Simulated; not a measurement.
## Random alloy of the monolayer 2H MoS2-WS2 line, x = 0.64 (75 atoms): geometry optimisation

Wanted: the relaxed structure of random alloy of the monolayer 2H MoS2-WS2 line, x = 0.64 (75 atoms) and its electronic structure.

Program: an electronic-structure code. Level of theory: Kohn-Sham DFT, PBE, PAW (set soft_2), plane waves. Results are calculated unless marked as measured.

## 1. Set-up

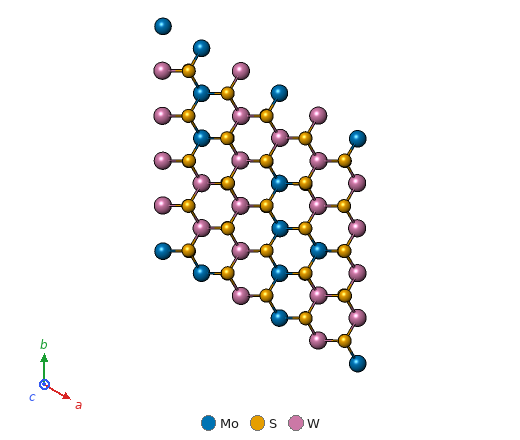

The cell as given, from above (molybdenum blue, sulfur orange, tungsten pink). Bonds to atoms that aren't drawn are left out. Some periodic images of atoms are drawn too.

The cell holds 75 atoms: 9 Mo, 50 S and 16 W. Its edges and angles: a = 15.900 Å, b = 15.900 Å, c = 18.500 Å, α = 90.0°, β = 90.0°, γ = 120.0°. It derives from MoS2 (monolayer 2H MoS2-WS2) and WS2, repeated 5×5×1. Monolayer 2H MoS2-WS2: 75 atoms, 16 of 25 Mo sites given to W at random, cell and internal coordinates interpolated linearly between the end members (Vegard's rule); not relaxed, displaced by a Gaussian of 0.02 Å. Lattice constants are starting values near those of PBE. Vacuum lies along c.

Limits known from the start: The host structure and its lattice constant were typed by rule, without a check against the phase diagram. Only the Γ point is sampled in the main run, in a cell whose shortest periodic width is 14 Å. Spin–orbit coupling is left out, which matters for the levels of the heavy elements.

## 2. Single point at the start

A single point comes first, to see the forces before anything moves.

input.yaml

```yaml
crystal:
  lattice:
    - [15.9, 0.0, 0.0]
    - [-7.95, 13.7698, 0.0]
    - [0.0, 0.0, 18.5]
  atoms:
    - { symbol: Mo, position: [0.0016, 0.99911, 0.49943] }
    - { symbol: S, position: [0.13261, 0.06792, 0.58228] }
    - { symbol: S, position: [0.13498, 0.06556, 0.41558] }
    - { symbol: W, position: [0.00075, 0.20212, 0.49777] }
    - { symbol: S, position: [0.13265, 0.26611, 0.58599] }
    - { symbol: S, position: [0.13182, 0.26642, 0.41429] }
    - { symbol: W, position: [0.00048, 0.40085, 0.49881] }
    - { symbol: S, position: [0.13543, 0.46798, 0.58531] }
    - { symbol: S, position: [0.13397, 0.46567, 0.4151] }
    - { symbol: W, position: [0.99863, 0.59961, 0.50057] }
    - { symbol: S, position: [0.13218, 0.66609, 0.58402] }
    - { symbol: S, position: [0.13178, 0.66569, 0.41522] }
    - { symbol: W, position: [0.99876, 0.80034, 0.50179] }
    - { symbol: S, position: [0.13413, 0.86639, 0.5838] }
    - { symbol: S, position: [0.13362, 0.86912, 0.41529] }
    - { symbol: Mo, position: [0.19934, 0.00028, 0.50227] }
    - { symbol: S, position: [0.33393, 0.06756, 0.58509] }
    - { symbol: S, position: [0.33206, 0.06501, 0.41486] }
    - { symbol: W, position: [0.20016, 0.20085, 0.50091] }
    - { symbol: S, position: [0.33471, 0.26708, 0.58572] }
    - { symbol: S, position: [0.33329, 0.26849, 0.41579] }
    - { symbol: W, position: [0.19998, 0.40071, 0.49992] }
    - { symbol: S, position: [0.33586, 0.46887, 0.58713] }
    - { symbol: S, position: [0.33053, 0.46457, 0.41469] }
    - { symbol: Mo, position: [0.20084, 0.60127, 0.50034] }
    - { symbol: S, position: [0.33057, 0.66622, 0.58566] }
    - { symbol: S, position: [0.33418, 0.66777, 0.415] }
    - { symbol: Mo, position: [0.19988, 0.80027, 0.50044] }
    - { symbol: S, position: [0.33367, 0.86684, 0.58404] }
    - { symbol: S, position: [0.3339, 0.86684, 0.41646] }
    - { symbol: W, position: [0.40164, 0.00027, 0.49959] }
    - { symbol: S, position: [0.53284, 0.06728, 0.58485] }
    - { symbol: S, position: [0.53293, 0.06673, 0.41457] }
    - { symbol: W, position: [0.40055, 0.19935, 0.50132] }
    - { symbol: S, position: [0.53427, 0.26753, 0.58358] }
    - { symbol: S, position: [0.53408, 0.26774, 0.41421] }
    - { symbol: W, position: [0.39969, 0.40005, 0.49852] }
    - { symbol: S, position: [0.53434, 0.4679, 0.58383] }
    - { symbol: S, position: [0.53282, 0.46476, 0.41519] }
    - { symbol: W, position: [0.39878, 0.60163, 0.50044] }
    - { symbol: S, position: [0.53274, 0.66554, 0.58614] }
    - { symbol: S, position: [0.53446, 0.66397, 0.41657] }
    - { symbol: W, position: [0.40229, 0.80049, 0.4987] }
    - { symbol: S, position: [0.53429, 0.8664, 0.58411] }
    - { symbol: S, position: [0.53219, 0.86747, 0.41609] }
    - { symbol: Mo, position: [0.59959, 0.00076, 0.49876] }
    - { symbol: S, position: [0.73438, 0.06673, 0.58456] }
    - { symbol: S, position: [0.73384, 0.06793, 0.41605] }
    - { symbol: Mo, position: [0.60077, 0.2002, 0.50008] }
    - { symbol: S, position: [0.73428, 0.267, 0.5855] }
    - { symbol: S, position: [0.73118, 0.26313, 0.41636] }
    - { symbol: Mo, position: [0.60307, 0.40064, 0.49989] }
    - { symbol: S, position: [0.73308, 0.46649, 0.58478] }
    - { symbol: S, position: [0.73155, 0.46592, 0.41416] }
    - { symbol: Mo, position: [0.6001, 0.59957, 0.50054] }
    - { symbol: S, position: [0.73383, 0.6681, 0.58499] }
    - { symbol: S, position: [0.73471, 0.66391, 0.41454] }
    - { symbol: W, position: [0.60297, 0.80367, 0.49973] }
    - { symbol: S, position: [0.73322, 0.86634, 0.5862] }
    - { symbol: S, position: [0.73347, 0.86765, 0.41489] }
    - { symbol: W, position: [0.79863, 0.00046, 0.50054] }
    - { symbol: S, position: [0.93488, 0.06651, 0.5841] }
    - { symbol: S, position: [0.93422, 0.06702, 0.41554] }
    - { symbol: W, position: [0.80075, 0.20169, 0.5004] }
    - { symbol: S, position: [0.93654, 0.26828, 0.58548] }
    - { symbol: S, position: [0.93172, 0.26754, 0.41569] }
    - { symbol: Mo, position: [0.80178, 0.40152, 0.49957] }
    - { symbol: S, position: [0.93396, 0.46585, 0.58688] }
    - { symbol: S, position: [0.93038, 0.46411, 0.41345] }
    - { symbol: W, position: [0.79807, 0.59837, 0.50211] }
    - { symbol: S, position: [0.93195, 0.66472, 0.58597] }
    - { symbol: S, position: [0.9317, 0.66487, 0.41618] }
    - { symbol: W, position: [0.80047, 0.79937, 0.50152] }
    - { symbol: S, position: [0.93467, 0.86902, 0.58531] }
    - { symbol: S, position: [0.93537, 0.86683, 0.41392] }
kpoints:
  mp_grid: { grid: [1, 1, 1] }
hamiltonian:
  xc: pbe
scf:
  occupations: { method: fermi_dirac, width: 0.025 }
output:
  forces: true
```

Command:

```sh
dft run input.yaml --threads 11 --pin off --max-ram 102400MiB --backend cuda --events-out ev --progress --plain --runs-dir out
```

Numbers of over 12 decimals in the logs are rounded to 6 here.

The log of the run:

```text
Engine: dft, x86_64-unknown-linux-gnu
Pseudopotentials: kind: paw
Pseudopotential: Mo, paw, valence charge 14, recommended cutoff 420 eV (normal), Mo.paw
Pseudopotential: S, paw, valence charge 6, recommended cutoff 420 eV (normal), S.paw
Pseudopotential: W, paw, valence charge 14, recommended cutoff 420 eV (normal), W.paw
Functional definition: PBE
  parameter kappa = 0.804
  parameter beta = 0.066725
  exchange = pbe_x(kappa = kappa, mu = beta*pi^2/3)
  correlation = pbe_c(beta = beta)
device memory: the entry about to start is reckoned to put 6.8 GiB on a device that reports 78.6 GiB free
GPU FFT provider: cuFFT
GPU libraries: cuBLAS 13.8.2, cuFFT 12.4.0, cuSOLVER 12.3.4
Crystal: 75 atoms, lattice volume = 4050.387 Å³
Basis set: ecut = 420 eV, 79165 PW (Γ), exchange–correlation on 216×216×250 points (8 copies of the dense FFT grid, shifted against one another)
Bands: 400, of which v1, the nominal top of the filled ones, is band 325 counted from 1 (324 counted from 0)
Symmetry: 1 space group operations
Space group: P1 (ITA 1), of the structure as read, at distance tolerance 1.6e-4 Å
k-points: 1
Non-local potential: Mo, projectors of the file, l = 0: 3, l = 1: 2, l = 2: 2, l = 3: 1
Non-local potential: S, projectors of the file, l = 0: 2, l = 1: 2, l = 2: 2
Non-local potential: W, projectors of the file, l = 0: 3, l = 1: 2, l = 2: 2, l = 3: 1
PAW form: soft (Blöchl's): semilocal exchange-correlation on the pseudo side does not see the compensation charge
PAW one-centre angular grid: Mo, 590 points (default); XC on 64 Gauss nodes
PAW one-centre angular grid: S, 110 points (default); XC on 64 Gauss nodes
PAW one-centre angular grid: W, 590 points (default); XC on 64 Gauss nodes
Initial density: superposition of atomic densities (neutral atoms: chi_scale 0, normalization atom), corrected by the library's trained network
Initial wavefunctions: pseudopotential atomic-orbital guess
GPU buffer pool allocated for 1458000 grid points (all kernels)
GPU transforms: local potential and band sums: pruned to the plane-wave sphere, on 108×108×125
Functional: x = pbe(κ = 0.804, μ = 0.219515), c = pbe(β = 0.066725)
SCF iter   1: F=—  HF=-255927.644290 eV  |F-HF|=—  |Δ(HF+E_count)|=         —  Δρ=3.44e-3  dr2=6.70e-1  ethr=1.77e-3  ⟨swp⟩=8.0  Hψ=1708  notcnv=0  defer=7
preconditioner: auto → Resta (q_TF=auto, 2.011 Å⁻¹)  ε∞=3.4  [insulator: Δε(μ)=1.988 eV  Ē_g=8.022 eV  σ=0.025 eV  W_gap=1.00  n_scr=538 (ndim 8)  ℏωp=12.4 eV  f_vac=0.638  D(μ)=0.00/eV (n_scr^D=0)  ε∞_Penn≈3.4  vacuum switching on, ρ_ref=4.7e-3 e/Å³]
SCF iter   2: F=—  HF=-255927.742677 eV  |F-HF|=—  |Δ(HF+E_count)|=   9.84e-2  Δρ=2.42e-3  dr2=5.15e-1  ethr=1.03e-4  ⟨swp⟩=3.0  Hψ=676  notcnv=0  defer=59
SCF iter   3: F=—  HF=-255927.724857 eV  |F-HF|=—  |Δ(HF+E_count)|=   1.78e-2  Δρ=1.45e-3  dr2=7.20e-2  ethr=7.92e-5  ⟨swp⟩=5.0  Hψ=535  notcnv=0  defer=36
automatic band count: iteration 3 solves 377 bands in place of 400: the levels show a gap, and the empty bands left out lie too high to hold charge; the band table lists the bands solved (type scf.n_extra_bands for more)
SCF iter   4: F=—  HF=-255927.762095 eV  |F-HF|=—  |Δ(HF+E_count)|=   3.72e-2  Δρ=7.59e-4  dr2=3.26e-2  ethr=1.11e-5  ⟨swp⟩=3.0  Hψ=570  notcnv=0  defer=36
SCF iter   5: F=—  HF=-255927.767935 eV  |F-HF|=—  |Δ(HF+E_count)|=   5.84e-3  Δρ=1.52e-4  dr2=1.49e-3  ethr=5.01e-6  ⟨swp⟩=2.0  Hψ=562  notcnv=0  defer=36
SCF iter   6: F=—  HF=-255927.769218 eV  |F-HF|=—  |Δ(HF+E_count)|=   1.28e-3  Δρ=9.76e-5  dr2=9.23e-4  ethr=2.29e-7  ⟨swp⟩=3.0  Hψ=573  notcnv=0  defer=36
SCF iter   7: F=—  HF=-255927.767935 eV  |F-HF|=—  |Δ(HF+E_count)|=   1.28e-3  Δρ=4.12e-5  dr2=1.73e-4  ethr=1.42e-7  ⟨swp⟩=2.0  Hψ=497  notcnv=0  defer=36
SCF iter   8: F=—  HF=-255927.767900 eV  |F-HF|=—  |Δ(HF+E_count)|=   3.50e-5  Δρ=2.70e-5  dr2=9.88e-5  ethr=2.66e-8  ⟨swp⟩=2.0  Hψ=516  notcnv=0  defer=36
SCF iter   9: F=—  HF=-255927.770388 eV  |F-HF|=—  |Δ(HF+E_count)|=   2.49e-3  Δρ=1.37e-5  dr2=8.76e-6  ethr=1.52e-8  ⟨swp⟩=3.0  Hψ=494  notcnv=0  defer=36
SCF iter  10: F=—  HF=-255927.770388 eV  |F-HF|=—  |Δ(HF+E_count)|=   5.05e-7  Δρ=7.45e-6  dr2=4.76e-6  ethr=1.35e-9  ⟨swp⟩=3.0  Hψ=601  notcnv=0  defer=36
SCF iter  11: F=—  HF=-255927.770388 eV  |F-HF|=—  |Δ(HF+E_count)|=   1.12e-7  Δρ=4.57e-6  dr2=2.39e-6  ethr=7.32e-10  ⟨swp⟩=2.0  Hψ=502  notcnv=0  defer=36
SCF iter  12: F=—  HF=-255927.770388 eV  |F-HF|=—  |Δ(HF+E_count)|=   2.12e-7  Δρ=1.63e-6  dr2=2.62e-7  ethr=3.68e-10  ⟨swp⟩=2.0  Hψ=497  notcnv=0  defer=36
SCF iter  13: F=-255927.770388 eV  HF=-255927.770388 eV  |F-HF|=2.63e-7  |Δ(HF+E_count)|=   1.03e-7  Δρ=8.10e-7  dr2=1.33e-8  ethr=1.54e-11  ⟨swp⟩=4.0  Hψ=1231  notcnv=0
SCF 1 converged in 13 iterations: F = -255927.770388 eV  dr2 = 1.33e-8
  greatest PAW one-centre occupation: 1.000 electrons in one spin orbital (limit 2), on the W atom at site 39 (counted from 0), in its partial waves of l = 0
SCF converged after 13 iterations
Free energy (F): -255927.770388 eV
Harris-Foulkes:  -255927.770388 eV  (|F-HF|=2.63e-7)
Internal energy: -255927.770388 eV  (E = F + TS)
E sigma→0 (E₀):  -255927.770388 eV
Fermi energy:    0.613983 eV
--- Per-component energies (eV) ---
  E_band       = -11588.323896
  E_kinetic    = 16540.144734
  E_local      = -354445.829941  (includes V_loc(G=0)·N_el)
  E_nonlocal   = 2708.175658
  E_hartree    = 168710.115307
  E_xc         = -10790.603797
  E_vxc        = -10270.964634  (∫ρ·V_xc dr)
  E_paw        = -195822.493148  (= ΣΔE_a)
  E_vpaw       = -3540.057494  (= ΣTr[D̂ρ^β])
  E_aug_tail   = -0.000543  (compensation charges beyond the density's cutoff)
  E_ewald      = 117172.721341
  E_smearing   = -0.000000  (= −TS)
  E_closure    = 0.000000  (closes the sum)
  Σ components = -255927.770388   (vs F -255927.770388, Δ=0.00e0)
--- Forces (eV/Å), atoms counted from 1 ---
  atom   1  Mo    -0.63632104     0.29352322    -0.34543454
  atom   2  S      0.12842009    -0.03337371     1.03899577
  atom   3  S     -0.15696496     0.37776707    -0.00489496
  atom   4  W      0.05864443    -0.59046899     1.11549918
  atom   5  S     -0.09482399     0.20689412    -0.36535641
  atom   6  S      0.39119376     0.18288317    -0.01195038
  atom   7  W      0.01900744     0.23182287     0.73110115
  atom   8  S     -0.27977778    -0.11732611    -0.22817639
  atom   9  S     -0.17521970     0.33990913    -0.09333021
  atom  10  W      0.50933510    -0.54650668    -0.26025636
  atom  11  S      0.02320884     0.11419706     0.20992698
  atom  12  S     -0.02341304     0.15839295     0.14322762
  atom  13  W      0.54296454    -0.19567736    -0.76083499
  atom  14  S     -0.24457240    -0.05014195     0.63760522
[...]
atom  74  S     -0.05359118    -0.26154643     0.24166026
  atom  75  S     -0.32061963    -0.25551090     0.43427343
  max |Σ_I F_I| component: 3.07e-5 eV/Å
```

It took 2.8 s on 1 × NVIDIA H100 80GB HBM3 with 11 threads of AMD EPYC 7R13 (Zen 3), shared host; peak memory 1.7 GiB.

That memory is the host's; the program planned up to 6.8 GiB on the GPU.

The run gave:

- free energy: -255927.7704 eV
- free energy per atom: -3412.3703 eV/atom
- SCF cycles: 13
- r.m.s. force component: 0.3893 eV/Å
- longest force: 1.568 eV/Å
- Fermi energy: 0.614 eV

The r.m.s. force component of 0.39 eV/Å sets the starting point.

Length of the force by element:

```
element  coordination  atoms  mean length of the force (eV/Å)  spread  least  most
     Mo           all      9                            0.745   0.259  0.371  1.14
      S           all     50                            0.463   0.198  0.159  1.05
      W           all     16                            0.960   0.261  0.584  1.57
```

## 3. Relaxation

With the cell held, the atoms are moved downhill towards a nearby minimum.

input.yaml, as its differences from that of step 2:

```diff
@@ -15 +15,4 @@
   forces: true
+relax:
+  f_tol: 0.04
+  max_steps: 150
```

The log of the run:

```text
[...]
GPU FFT provider: cuFFT
GPU libraries: cuBLAS 13.8.2, cuFFT 12.4.0, cuSOLVER 12.3.4
Crystal: 75 atoms, lattice volume = 4050.387 Å³
Basis set: ecut = 420 eV, 79165 PW (Γ), exchange–correlation on 216×216×250 points (8 copies of the dense FFT grid, shifted against one another)
Bands: 400, of which v1, the nominal top of the filled ones, is band 325 counted from 1 (324 counted from 0)
Symmetry: 1 space group operations
[...]
k-points: 1
[...]
GPU buffer pool allocated for 1458000 grid points (all kernels)
[...]
SCF iter   1: F=—  HF=-255927.644281 eV  |F-HF|=—  |Δ(HF+E_count)|=         —  Δρ=3.44e-3  dr2=6.70e-1  ethr=1.77e-3  ⟨swp⟩=8.0  Hψ=1708  notcnv=0  defer=7
[...]
SCF iter   9: F=-255927.770386 eV  HF=-255927.770388 eV  |F-HF|=2.10e-6  |Δ(HF+E_count)|=   1.08e-5  Δρ=1.36e-5  dr2=8.25e-6  ethr=6.15e-9  ⟨swp⟩=3.0  Hψ=1397  notcnv=0
SCF 1 converged in 9 iterations: F = -255927.770386 eV  dr2 = 8.25e-6
[...]
relax step   1: F+E_penalty+E_count = -255927.77038554 eV  Δ(F+E_penalty+E_count) = +0.000e0 eV  max|allowed force component| = 1.517e0 eV/Å  Δτ_max = 0.0000 Å  (9 SCF iters, dr2 threshold 4.00e-5 eV, accepted)
[...]
relax step   2: F+E_penalty+E_count = -255928.11298284 eV  Δ(F+E_penalty+E_count) = -3.426e-1 eV  max|allowed force component| = 8.514e-1 eV/Å  Δτ_max = 0.1187 Å  (8 SCF iters, dr2 threshold 1.00e-4 eV, accepted)
[...]
relax step   3: F+E_penalty+E_count = -255928.42694065 eV  Δ(F+E_penalty+E_count) = -3.140e-1 eV  max|allowed force component| = 1.555e-2 eV/Å  Δτ_max = 0.0631 Å  (7 SCF iters, dr2 threshold 4.53e-5 eV, accepted)
[...]
relax step   4: F+E_penalty+E_count = -255928.42695682 eV  Δ(F+E_penalty+E_count) = -1.617e-5 eV  max|allowed force component| = 1.548e-2 eV/Å  Δτ_max = 0.0000 Å  (5 SCF iters, accepted)
SCF converged after 5 iterations
Free energy (F): -255928.426957 eV
[...]
Internal energy: -255928.426957 eV  (E = F + TS)
E sigma→0 (E₀):  -255928.426957 eV
Fermi energy:    0.617295 eV
[...]
--- Forces (eV/Å), atoms counted from 1 ---
  atom   1  Mo    -0.01436600     0.00204061    -0.00041871
  atom   2  S     -0.00114575     0.00060026    -0.00156232
  atom   3  S      0.00326393    -0.00642886     0.00699375
  atom   4  W      0.00169407     0.00883755     0.00219874
  atom   5  S     -0.00999757     0.00211802     0.00292969
  atom   6  S     -0.00098369     0.00320475    -0.00448001
  atom   7  W     -0.00594872     0.01090126     0.00284214
  atom   8  S      0.00051073    -0.00031792     0.00362627
  atom   9  S      0.00300235     0.00309158     0.00280974
  atom  10  W      0.00711938    -0.01513552     0.00217037
  atom  11  S     -0.00114756    -0.00569874     0.00062466
  atom  12  S     -0.00029568    -0.00141033     0.00687325
  atom  13  W      0.00597372    -0.00711486     0.00194516
  atom  14  S      0.00071405    -0.00875921    -0.00000390
[...]
atom  74  S      0.00218626    -0.00573716     0.00298933
  atom  75  S      0.00042576    -0.00627730    -0.00544107
  max |Σ_I F_I| component: 1.99e-5 eV/Å
--- Relaxed structure (4 steps of the walk, 4 accepted, 0 SCFs on fresh bases) ---
  F+E_penalty+E_count = -255928.42695682 eV   max|allowed force component| = 1.548e-2 eV/Å
  atoms:
    - { symbol: Mo, position: [0.000523326, 1.000558, 0.500041] }
    - { symbol: S, position: [0.133642, 0.067054, 0.584941] }
    - { symbol: S, position: [0.133666, 0.067136, 0.415121] }
    - { symbol: W, position: [-0.000250689, 0.199805, 0.500137] }
[...]
- { symbol: S, position: [0.933728, 0.867010, 0.415172] }
```

It took 5.5 s on 1 × NVIDIA H100 80GB HBM3 with 11 threads; peak memory 1.8 GiB; 13 s of CPU time.

That memory is the host's; the program planned up to 6.8 GiB on the GPU.

Step by step:

```
step  energy less that of the first step (eV)  largest force component (eV/Å)
   1                                   0.0000                          1.5168
   2                                  -0.3426                          0.8514
   3                                  -0.6566                          0.0155
   4                                  -0.6566                          0.0155
```

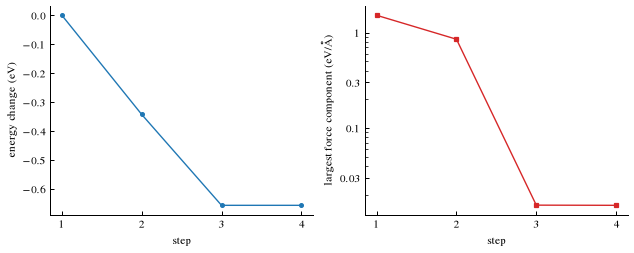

Energy and largest force along the relaxation.

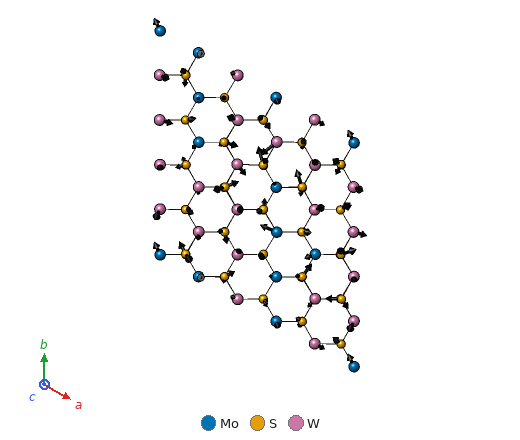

Displacements in the relaxation, exaggerated; the longest in the cell stands for 0.06 Å. Bonds to atoms that aren't drawn are left out. Some periodic images of atoms are drawn too.

The atoms that moved most (Å):

```
atom      dx      dy      dz  length
 S42  -0.041   0.040  -0.026   0.063
 S69   0.033   0.036   0.036   0.061
 S57  -0.041   0.037   0.013   0.057
 W58  -0.020  -0.052   0.007   0.056
  S2   0.023  -0.012   0.049   0.056
  W4   0.003  -0.032   0.044   0.054
 S23  -0.023  -0.025  -0.039   0.052
 S51   0.005   0.047  -0.016   0.050
```

The relaxation changed the energy by -8.75 meV/atom, and atoms moved by 0.033 Å r.m.s., 0.063 Å at most.

(Continued in part 2 of 3.)

[Logs are printed without paths, hosts, clocks, repeated set-up lines and the standing remarks that a program may print on its own settings, such as how far it seeks lower states.]

[Hosts, paths, dates, database ids (printed as entryN), source tags and the programs' standing remarks are cut or masked in the printed files.]
